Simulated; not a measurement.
**Run report: C3H4F2, frequency calculation**

The run: frequency calculation of C3H4F2, SMILES CC(F)=CF. Method and program: B3LYP/6-31G*, RKS.

The geometry was optimised with B3LYP/6-31G*. Figures and captions count atoms from 1; the log counts them from 0 in places.

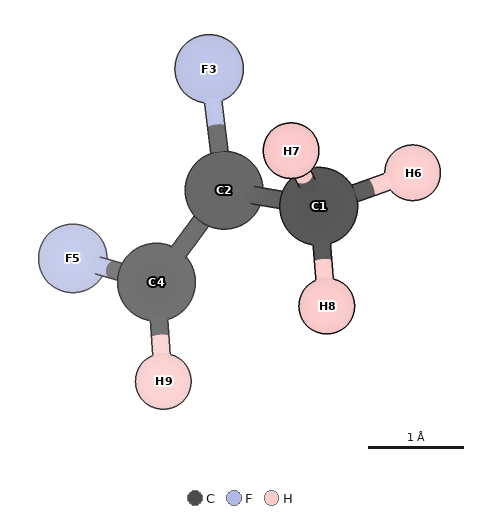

Fig. 1: The structure as given in the input (ball-and-stick view, seen at a tilt; atoms are numbered from 1 in the order of the input).

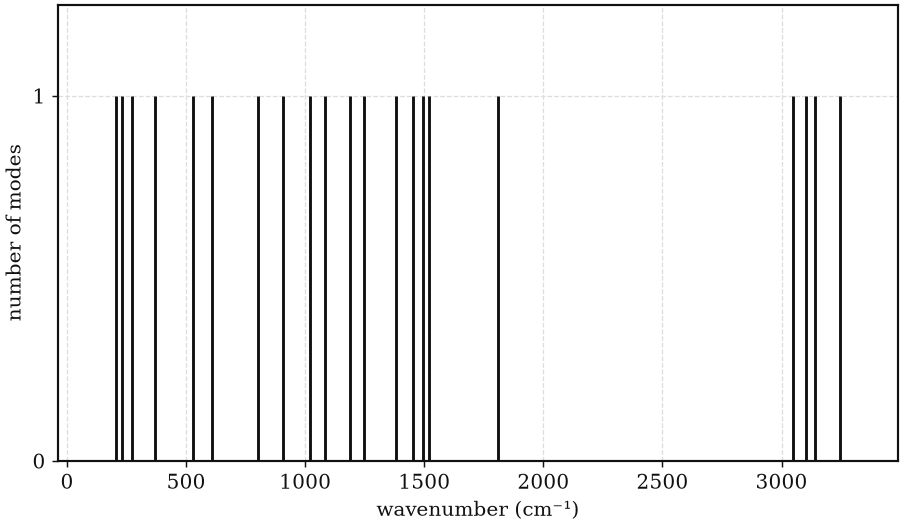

Fig. 2: Harmonic vibrational wavenumbers from the force constants; neighbouring modes closer than 14 cm⁻¹ are counted in one stick. 21 modes from 206 to 3245 cm⁻¹, none imaginary.

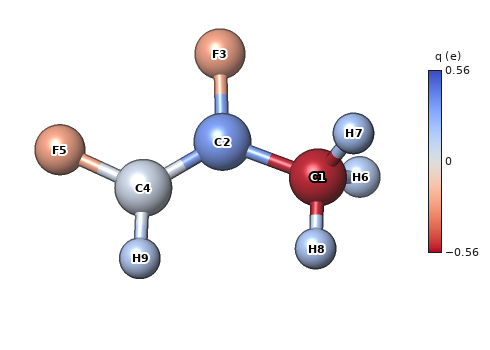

Fig. 3: Mulliken charges, as the colour of each atom (ball-and-stick view, seen at a tilt; atoms are numbered from 1 in the order of the input; Mulliken charges depend strongly on the basis). By element: C −0.53 to +0.36, F −0.29 to −0.27 and H +0.14 to +0.18 e.

The input and output of the run follow.

Input file:
```yaml
crystal:
  periodic: [false, false, false]
  atoms:
    - {symbol: C, position_ang: [0.772285, -0.543504, 0.684932]}
    - {symbol: C, position_ang: [0.114732, 0.302177, -0.350198]}
    - {symbol: F, position_ang: [0.976320, 0.969532, -1.151053]}
    - {symbol: C, position_ang: [-1.195358, 0.442087, -0.535405]}
    - {symbol: F, position_ang: [-1.699128, 1.232680, -1.501845]}
    - {symbol: H, position_ang: [1.416900, -1.297053, 0.216099]}
    - {symbol: H, position_ang: [1.403822, 0.068792, 1.340235]}
    - {symbol: H, position_ang: [0.028985, -1.057545, 1.300849]}
    - {symbol: H, position_ang: [-1.944558, -0.059566, 0.065386]}
basis:
  gaussian: {orbitals: "6-31G*"}
hamiltonian: {xc: {name: B3LYP}}
phonons: {temperatures: {t_min: 298.15, t_max: 298.15, t_step: 1}}
```

Run as:
```bash
dft run job.yaml --threads 1 --pin off --max-ram 3480MiB --events-out events.jsonl --progress --plain --runs-dir runs
```

What the program printed:
```
Functional definition: B3LYP
  name "B3LYP"
  parameter a0 = 0.2
  parameter ax = 0.72
  parameter ac = 0.81
  exchange = (1 - a0 - ax)*slater_x + ax*b88_x + a0*exact_x
  correlation = (1 - ac)*vwn_rpa_c + ac*lyp_c
903 factors; integrals over basis functions are off by at most 3.1e-4 eV
mean field evaluation 1: about -8605.3392 eV, gradient 4.0e1 eV
mean field evaluation 2: about -8605.5871 eV, gradient 3.8e1 eV
mean field evaluation 4: about -8608.7489 eV, gradient 1.8e0 eV
mean field evaluation 8: about -8608.7711 eV, gradient 1.2e-1 eV
mean field evaluation 16: about -8608.7712 eV, gradient 1.2e-5 eV
mean field -8608.77116719 eV, -316.3665051594 hartree, gradient 1.2e-5 eV, S^2 0.000000; 0 other end points of the search recorded, 0 dependent functions left out
the calculation of the forces begins
reference -8608.77132027 eV, -316.3665107853 hartree; 20, 20 occupied and 63, 63 virtual orbitals, 903 factors
these checks for a lower state are left out or cut short: stability, starts, cluster_reference, orbital_swaps, neighbouring_geometries, increment
903 factors; integrals over basis functions are off by at most 3.1e-4 eV
mean field -8608.77099325 eV, -316.3664987675 hartree, gradient 1.9e-6 eV, S^2 0.000000; 0 other end points of the search recorded, 0 dependent functions left out
[... from here on the field's lines of each further geometry are left out, up to the last ...]
the calculation of the forces begins
reference -8608.77127779 eV, -316.3665092241 hartree; 20, 20 occupied and 63, 63 virtual orbitals, 903 factors
these checks for a lower state are left out or cut short: stability, starts, cluster_reference, orbital_swaps, neighbouring_geometries, increment
903 factors; integrals over basis functions are off by at most 3.1e-4 eV
mean field -8608.77112544 eV, -316.3665036253 hartree, gradient 9.9e-7 eV, S^2 0.000000; 0 other end points of the search recorded, 0 dependent functions left out
the calculation of the forces begins
reference -8608.77127851 eV, -316.3665092504 hartree; 20, 20 occupied and 63, 63 virtual orbitals, 903 factors
Total energy: -8608.77132027 eV, -316.3665107853 hartree
Atom 0 at     0.772285    -0.543504     0.684932 Å, force     0.000030     0.000175    -0.000061 eV/Å
Atom 1 at     0.114732     0.302177    -0.350198 Å, force     0.000207     0.000145    -0.000439 eV/Å
Atom 2 at     0.976320     0.969532    -1.151053 Å, force    -0.000299    -0.000183     0.000294 eV/Å
Atom 3 at    -1.195358     0.442087    -0.535405 Å, force    -0.000083    -0.000338     0.000322 eV/Å
Atom 4 at    -1.699128     1.232680    -1.501845 Å, force    -0.000008     0.000111    -0.000094 eV/Å
Atom 5 at     1.416900    -1.297053     0.216099 Å, force     0.000066    -0.000020     0.000041 eV/Å
Atom 6 at     1.403822     0.068792     1.340235 Å, force     0.000127    -0.000117     0.000127 eV/Å
Atom 7 at     0.028985    -1.057545     1.300849 Å, force    -0.000019     0.000050    -0.000030 eV/Å
Atom 8 at    -1.944558    -0.059566     0.065386 Å, force    -0.000022     0.000178    -0.000159 eV/Å
Dipole moment:     0.005929    -0.336498     0.408916 e Å
Vibrations: 205.71 229.09 274.52 370.76 528.92 608.05 800.92 905.14 1020.60 1084.49 1188.15 1248.59 1380.72 1451.57 1495.71 1521.14 1810.17 3047.93 3100.95 3141.74 3244.63 cm⁻¹, zero-point energy 1.776661 eV
```

Key numbers:

| quantity | value |
| --- | --- |
| outcome | converged |
| total energy | −316.366511 hartree |
| basis functions | 83 |
| largest force | 0.001 eV/Å |
| zero-point energy | 0.065291 hartree |
| dipole moment | 2.54 D |
| wavenumbers, lowest and highest | 206 and 3245 cm⁻¹ |
| hardware | 1 thread of Arm Neoverse V1, 24 GiB of memory available, shared host |
| wall time | 2.1 min |
| peak memory | 0.16 GiB |
